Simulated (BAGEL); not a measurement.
**CASCI(10 orbitals)/3-21G (density fitting with AutoAux, 5 roots) run of InHSBr (SMILES [SH][In][Br])**

What is the energy change on altering one bond length of InHSBr at CASCI(10 orbitals)/3-21G (density fitting with AutoAux, 5 roots)? 

The calculation is run with BAGEL 1.2.2.

2 further runs of the same task are left out: 1 that didn't finish, 1 set aside as unsound or not needed.

## 1. The molecule

The species is InHSBr (4 atoms), meant as a doublet with charge 0. As SMILES, `[SH][In][Br]`. Geometry: relaxed at PBE0-D4/def2-TZVP.

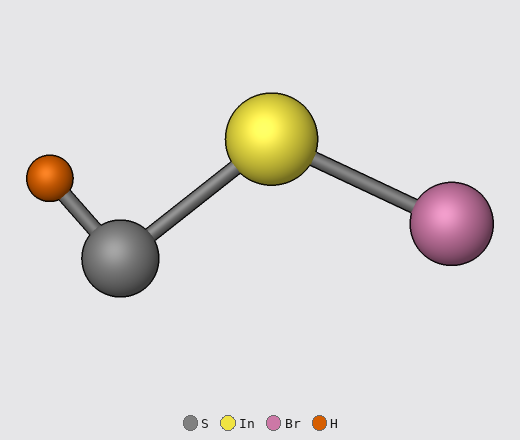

The structure, seen from a chosen angle (sulfur grey, indium yellow, bromine pink, hydrogen orange).

## 2. The energy at CASCI(10 orbitals)/3-21G (density fitting with AutoAux, 5 roots)

Input file input.json:

```json
{ "bagel" : [

{
  "title" : "molecule",
  "basis" : "3-21g",
  "df_basis" : "3-21g-autoaux.json",
  "angstrom" : true,
  "geometry" : [
    { "atom" : "S", "xyz" : [      -1.137400,      -0.834500,       0.480600 ] },
    { "atom" : "In", "xyz" : [       0.480200,       0.729600,      -0.437100 ] },
    { "atom" : "Br", "xyz" : [       2.897200,       0.144600,      -0.132800 ] },
    { "atom" : "H", "xyz" : [      -2.184500,      -0.100000,       0.068900 ] }
  ]
},

{ "title" : "hf", "charge" : 1 },

{ "title" : "fci", "nstate" : 5, "ncore" : 48, "nspin" : 1, "norb" : 10, "dipoles" : true }

]}
```

The basis set 3-21G is read from a file made from the Basis Set Exchange's data (not shown).

The run is started by

```console
BAGEL_NUM_THREADS=1 BAGEL input.json > input.out
```

The log of the run:

```text
* using 1 threads per process

  ===============================================================
  ===============================================================

  *** Geometry ***

  { "atom" : "S", "xyz" : [     -2.149374,     -1.576976,      0.908202 ] },
  { "atom" : "In", "xyz" : [      0.907446,      1.378744,     -0.825999 ] },
  { "atom" : "Br", "xyz" : [      5.474915,      0.273254,     -0.250956 ] },
  { "atom" : "H", "xyz" : [     -4.128107,     -0.188973,      0.130202 ] },

  Number of auxiliary basis functions:      732

  Since a DF basis is specified, we compute 2- and 3-index integrals:
    o Being stored without compression. Storage requirement is 0.027 GB

  Number of basis functions:       68
  Number of electrons      :      101

    * METHOD: MOLECULE                             0.29

  *** RHF ***

  === Nuclear Repulsion ===
   622.6603075379

      * DIIS with orbital gradients will be used.

  === RHF iteration (3-21g) ===
      0      -8670.63047119          0.00787268           0.15
      1      -8670.69910483          0.00332878           0.14
      2      -8670.70995653          0.00061115           0.14
      3      -8670.71049317          0.00016126           0.14
      4      -8670.71054280          0.00006153           0.14
      5      -8670.71054986          0.00002285           0.14
[... 6 lines of this table left out ...]
     12      -8670.71055171          0.00000002           0.14
     13      -8670.71055171          0.00000001           0.14
    * SCF iteration converged.

    * Permanent dipole moment:
           (    2.046664,    -1.791550,     1.002759) a.u.

    * METHOD: HF                                   2.27

  ---------------------------
        FCI calculation
  ---------------------------

  Performs exactly the same way as Knowles & Handy 1984 CPL

  o alpha-beta strings
      length:           165
  o size of the space
      determinant space:  5400
      spin-adapted space: 3300

  o single displacement lists (alpha)
      length:          2880
  o single displacement lists (beta)
      length:           810

     guess   0:   closed 11........           open ..1.......
     guess   1:   closed 11........           open ...1......
     guess   2:   closed 1.1.......           open .1........
     guess   3:   closed 11........           open ....1.....
     guess   4:   closed 11........           open .....1....

  === FCI iteration ===

      0  0     -8670.99133907     6.83e-04      0.01
      0  1     -8670.88030364     5.45e-04      0.00
      0  2     -8670.81590516     1.60e-03      0.00
      0  3     -8670.79496375     5.87e-04      0.00
      0  4     -8670.78900607     5.69e-04      0.00

[... 81 lines of this table left out ...]
     14  3 *   -8670.84502542     5.28e-11      0.00
     14  4 *   -8670.80004433     9.12e-11      0.00

     * ci vector, state   0, <S^2> = 0.7500
       22a.......    -0.9950304055
       a22.......    -0.0632302874

     * ci vector, state   1, <S^2> = 0.7500
       22.a......    -0.9958108402
       a2ba......    -0.0577670911

     * ci vector, state   2, <S^2> = 0.7500
       2a2.......     0.9328790148
       2ab..a....    -0.1625243571
       2aa..b....    -0.1469079413
       2ab.a.....     0.1371817879
       2aa.b.....     0.1259447872
       2a.2......    -0.1071025101
       2ab......a     0.0706671857
       2aa......b     0.0666461804
       2ab....a..     0.0621660072
       2aa....b..     0.0618418823

     * ci vector, state   3, <S^2> = 0.7500
       a22.......     0.8910653257
       a2b.a.....     0.2495077754
       a2a.b.....     0.2361013998
       22..a.....    -0.1135738048
       a2.2......    -0.1036465198
       22...a....     0.0928793642
       ab2a......    -0.0820946780
       a2b......a     0.0819215198
       a2a......b     0.0808351292
       aa2b......    -0.0721411315
       .22.a.....     0.0657451982
       a2...2....    -0.0605558395
       .22..a....    -0.0511656300
       22a.......    -0.0503635638

     * ci vector, state   4, <S^2> = 0.7500
       22..a.....    -0.8798879793
       22...a....    -0.4205731546
       2baa......    -0.1206952165
       2aab......     0.0938981888
       a2a.b.....    -0.0815535104
       b2a..a....    -0.0530808076

    * Permanent dipole moment: state 0
           (    0.721065,    -0.685778,     0.385331) a.u.

    * Permanent dipole moment: state 1
           (    1.052139,    -1.038240,     0.584475) a.u.

    * Permanent dipole moment: state 2
           (    0.795545,     0.961463,    -0.560668) a.u.

    * Permanent dipole moment: state 3
           (   -1.708891,     0.284207,    -0.139346) a.u.

    * Permanent dipole moment: state 4
           (    1.238306,    -0.721353,     0.399505) a.u.

    * Permanent dipole moment: states 1 0
           (   -0.012971,    -0.559082,    -0.974934) a.u.

    * Permanent dipole moment: states 2 0
           (    0.001364,     0.075981,     0.132244) a.u.

    * Permanent dipole moment: states 2 1
           (    0.079525,     0.063458,    -0.037495) a.u.

    * Permanent dipole moment: states 3 0
           (    0.034189,     0.261566,    -0.150998) a.u.

    * Permanent dipole moment: states 3 1
           (   -0.000211,    -0.039324,    -0.067838) a.u.

    * Permanent dipole moment: states 3 2
           (    0.002941,     0.012564,     0.020186) a.u.

    * Permanent dipole moment: states 4 0
           (    1.343189,    -0.278416,     0.142094) a.u.

    * Permanent dipole moment: states 4 1
           (   -0.004236,    -0.166665,    -0.289764) a.u.

    * Permanent dipole moment: states 4 2
           (   -0.000730,    -0.027663,    -0.047778) a.u.

    * Permanent dipole moment: states 4 3
           (    0.212074,     0.060729,    -0.038104) a.u.

    * METHOD: FCI                                  0.35

  ===============================================================
```

Wall time 3.3 s (1 thread of Intel Xeon 6975P-C (Granite Rapids), shared host); peak memory 0.18 GiB.

The roots found:

| excited state | energy (eV) |
| --- | --- |
| 1 | 3.061 |
| 2 | 3.839 |
| 3 | 4.100 |
| 4 | 5.324 |

## 3. The distorted shape, same level

Input file job.json:

```json
{ "bagel": [

{
  "title": "molecule",
  "basis": "3-21g",
  "df_basis": "3-21g-autoaux.json",
  "angstrom": true,
  "geometry": [
    { "atom": "S", "xyz": [      -1.032705,      -0.907940,       0.521764 ] },
    { "atom": "In", "xyz": [       0.584895,       0.656160,      -0.395936 ] },
    { "atom": "Br", "xyz": [       3.001895,       0.071160,      -0.091636 ] },
    { "atom": "H", "xyz": [      -2.184500,      -0.100000,       0.068900 ] }
  ]
},

{ "title": "hf", "charge": 1 },

{ "title": "fci", "nstate": 5, "ncore": 48, "nspin": 1, "norb": 10, "dipoles": true }

]}
```

The basis set 3-21G is read from a file made from the Basis Set Exchange's data (not shown).

The run is started by

```console
BAGEL_NUM_THREADS=1 BAGEL job.json > job.out
```

The log of the run:

```text
* using 1 threads per process

  ===============================================================
  ===============================================================

  *** Geometry ***

  { "atom" : "S", "xyz" : [     -1.951530,     -1.715758,      0.985991 ] },
  { "atom" : "In", "xyz" : [      1.105291,      1.239963,     -0.748211 ] },
  { "atom" : "Br", "xyz" : [      5.672759,      0.134473,     -0.173167 ] },
  { "atom" : "H", "xyz" : [     -4.128107,     -0.188973,      0.130202 ] },

  Number of auxiliary basis functions:      732

  Since a DF basis is specified, we compute 2- and 3-index integrals:
    o Being stored without compression. Storage requirement is 0.027 GB

  Number of basis functions:       68
  Number of electrons      :      101

    * METHOD: MOLECULE                             0.29

  *** RHF ***

  === Nuclear Repulsion ===
   621.7916497526

      * DIIS with orbital gradients will be used.

  === RHF iteration (3-21g) ===
      0      -8670.62715801          0.00779849           0.15
      1      -8670.69395051          0.00339910           0.14
      2      -8670.70515167          0.00062466           0.14
      3      -8670.70569054          0.00017378           0.14
      4      -8670.70574384          0.00007012           0.14
      5      -8670.70575317          0.00002435           0.14
[... 6 lines of this table left out ...]
     12      -8670.70575526          0.00000002           0.14
     13      -8670.70575526          0.00000001           0.14
    * SCF iteration converged.

    * Permanent dipole moment:
           (    2.039980,    -1.793011,     1.003677) a.u.

    * METHOD: HF                                   2.26

  ---------------------------
        FCI calculation
  ---------------------------

  Performs exactly the same way as Knowles & Handy 1984 CPL

  o alpha-beta strings
      length:           165
  o size of the space
      determinant space:  5400
      spin-adapted space: 3300

  o single displacement lists (alpha)
      length:          2880
  o single displacement lists (beta)
      length:           810

     guess   0:   closed 11........           open ..1.......
     guess   1:   closed 11........           open ...1......
     guess   2:   closed 1.1.......           open .1........
     guess   3:   closed 11........           open ....1.....
     guess   4:   closed 11........           open .....1....

  === FCI iteration ===

      0  0     -8670.98596489     6.89e-04      0.01
      0  1     -8670.87526584     5.51e-04      0.00
      0  2     -8670.81040247     1.60e-03      0.00
      0  3     -8670.79199655     5.55e-04      0.00
      0  4     -8670.78644521     6.49e-04      0.00

[... 87 lines of this table left out ...]
     15  3 *   -8670.83939090     3.17e-11      0.00
     15  4 *   -8670.79546027     6.92e-11      0.00

     * ci vector, state   0, <S^2> = 0.7500
       22a.......    -0.9949552562
       a22.......     0.0629166239

     * ci vector, state   1, <S^2> = 0.7500
       22.a......     0.9956312480
       a2ba......    -0.0577790145

     * ci vector, state   2, <S^2> = 0.7500
       2a2.......     0.9308681505
       2ab.a.....     0.2043323930
       2aa.b.....     0.1860079767
       2a.2......    -0.1081166206
       2ab......a     0.0692128226
       2a...2....    -0.0668761649
       2aa......b     0.0653388846
       2ab...a...    -0.0609876528
       2aa....b..    -0.0593042394
       2ab....a..    -0.0582438779
       2aa...b...    -0.0541591719
       2.2a......    -0.0531591181
       2ab..a....    -0.0519046910

     * ci vector, state   3, <S^2> = 0.7500
       a22.......    -0.8907509704
       a2b.a.....    -0.1907107000
       a2a.b.....    -0.1839463882
       a2b..a....    -0.1604369506
       22..a.....    -0.1537932427
       a2a..b....    -0.1465245221
       a2.2......     0.1040264886
       .22.a.....     0.0833605165
       a2b......a    -0.0808365555
       ab2a......    -0.0799559771
       a2a......b    -0.0797660606
       aa2b......    -0.0697374969
       22a.......    -0.0504742027

     * ci vector, state   4, <S^2> = 0.7500
       22..a.....     0.8773770921
       22...a....    -0.4019437421
       2baa......     0.1482357970
       a22.......    -0.1130918834
       2aab......    -0.1027529946
       a2a.b.....    -0.0500958180

    * Permanent dipole moment: state 0
           (    0.725235,    -0.682938,     0.383679) a.u.

    * Permanent dipole moment: state 1
           (    1.038799,    -1.042458,     0.587072) a.u.

    * Permanent dipole moment: state 2
           (    0.893144,     0.986350,    -0.576112) a.u.

    * Permanent dipole moment: state 3
           (   -1.637923,     0.281849,    -0.138845) a.u.

    * Permanent dipole moment: state 4
           (    0.473151,    -1.816488,     1.036474) a.u.

    * Permanent dipole moment: states 1 0
           (    0.012927,     0.559494,     0.975782) a.u.

    * Permanent dipole moment: states 2 0
           (   -0.001476,    -0.080997,    -0.140927) a.u.

    * Permanent dipole moment: states 2 1
           (    0.079151,     0.072515,    -0.042714) a.u.

    * Permanent dipole moment: states 3 0
           (    0.055406,     0.256167,    -0.148170) a.u.

    * Permanent dipole moment: states 3 1
           (    0.000305,     0.043632,     0.075385) a.u.

    * Permanent dipole moment: states 3 2
           (   -0.002942,    -0.015943,    -0.026097) a.u.

    * Permanent dipole moment: states 4 0
           (    0.294981,     0.870420,    -0.502550) a.u.

    * Permanent dipole moment: states 4 1
           (   -0.007107,    -0.313910,    -0.548693) a.u.

    * Permanent dipole moment: states 4 2
           (    0.000829,     0.050088,     0.087838) a.u.

    * Permanent dipole moment: states 4 3
           (   -0.267998,     0.273371,    -0.153105) a.u.

    * METHOD: FCI                                  0.36

  ===============================================================
```

Run time: 3.6 s. Hardware: 1 thread of Intel Xeon 6975P-C (Granite Rapids), shared host; peak memory 0.18 GiB.

The roots found:

| excited state | energy (eV) |
| --- | --- |
| 1 | 3.052 |
| 2 | 3.835 |
| 3 | 4.109 |
| 4 | 5.305 |

## 4. What came out

Level: CASCI(10 orbitals)/3-21G (density fitting with AutoAux, 5 roots), 48 inactive orbitals.

```
                                                         quantity           value
                     first shape: energy of the lowest of 5 roots  -8670.99570 Eh
                         first shape: dipole moment (lowest root)          2.71 D
                            first shape: lowest excitation energy         3.06 eV
                 distorted shape: energy of the lowest of 5 roots  -8670.99040 Eh
                     distorted shape: dipole moment (lowest root)          2.71 D
                        distorted shape: lowest excitation energy         3.05 eV
energy change with the S1–H4 bond stretched from 1.344 to 1.478 Å        0.144 eV
```

What this shows: With the S1–H4 bond stretched from 1.344 to 1.478 Å the energy rises by 0.14 eV (13.9 kJ/mol). The first shape isn't relaxed at this level, so the change isn't measured from a minimum. Relativity is left out (first shape) although the molecule holds a heavy atom. Relativity is left out (distorted shape) although the molecule holds a heavy atom.
